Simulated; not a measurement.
## Single-point calculation, with input and output: AlSiNH$_{6}$O (charge +1)

System: AlSiNH$_{6}$O, charge +1, multiplicity 2.
Method: PBE/def2-SVP, UKS.

The geometry was optimised with B3LYP/def2-SVP.

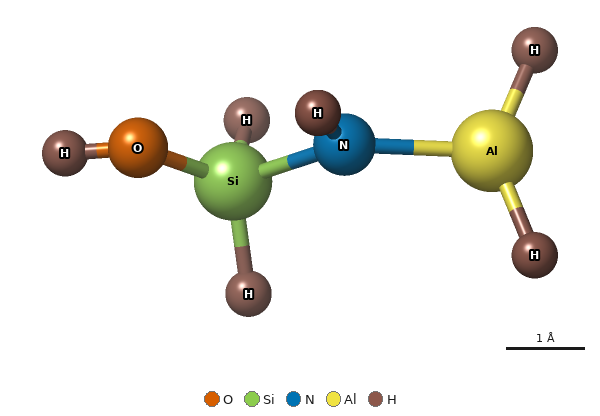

The structure as given in the input (ball-and-stick view, seen at a tilt). Sticks mark near contacts.

## The input
```yaml
crystal:
  periodic: [false, false, false]
  atoms:
    - {symbol: O, position_ang: [-1.250335, -0.714880, -1.846234]}
    - {symbol: Si, position_ang: [-1.009681, 0.330138, -0.616287]}
    - {symbol: "N", position_ang: [0.511818, -0.353496, 0.135309]}
    - {symbol: Al, position_ang: [1.655178, 0.103292, 1.610492]}
    - {symbol: H, position_ang: [-1.985327, -0.702405, -2.473482]}
    - {symbol: H, position_ang: [-1.992184, 0.292664, 0.498520]}
    - {symbol: H, position_ang: [-0.617841, 1.716511, -0.981678]}
    - {symbol: H, position_ang: [0.795495, -1.194574, -0.400387]}
    - {symbol: H, position_ang: [2.797980, 1.071775, 1.149847]}
    - {symbol: H, position_ang: [1.177896, -0.600225, 2.926800]}
basis:
  gaussian:
    orbitals: def2-SVP
magnetization:
  spin_polarized: true
  initial_magnetization: 1
hamiltonian:
  xc: pbe
total_charge: 1
```

Hardware: 1 thread of Arm Neoverse V1, 24 GiB of memory available, shared host.

Launched with:
```bash
dft run input.yaml --threads 1 --pin off --max-ram 3480MiB --events-out events.jsonl --progress --plain --runs-dir runs
```

## What the program printed
```
Functional definition: PBE
  name "PBE"
  parameter kappa = 0.804
  parameter beta = 0.06672455060314922
  exchange = pbe_x(kappa = kappa, mu = beta*pi^2/3)
  correlation = pbe_c(beta = beta)
1052 factors; their error is unknown
mean field evaluation 1: about -18053.6180 eV, gradient 8.1e1 eV
mean field evaluation 2: about -17706.3388 eV, gradient 1.8e2 eV
mean field evaluation 4: about -18072.2714 eV, gradient 4.3e1 eV
mean field evaluation 8: about -18083.1552 eV, gradient 1.2e0 eV
mean field evaluation 16: about -18083.1059 eV, gradient 1.0e-3 eV
mean field evaluation 32: about -18082.4098 eV, gradient 2.9e0 eV
mean field -18083.10588602 eV, -664.5418841419 hartree, gradient 4.0e-5 eV, S^2 0.753420; 3 other end points of the search recorded, 0 dependent functions left out
reference -18083.10593056 eV, -664.5418857787 hartree; 24, 23 occupied and 70, 71 virtual orbitals, 1052 factors
Total energy: -18083.10593056 eV, -664.5418857787 hartree
```

## Results in brief

```csv
quantity,value
outcome,converged
total energy,−664.541886 hartree
basis functions,94
⟨S²⟩,0.753
SCF solution under orbital rotations,stable
wall time,6.6 s
peak memory,0.15 GiB
```
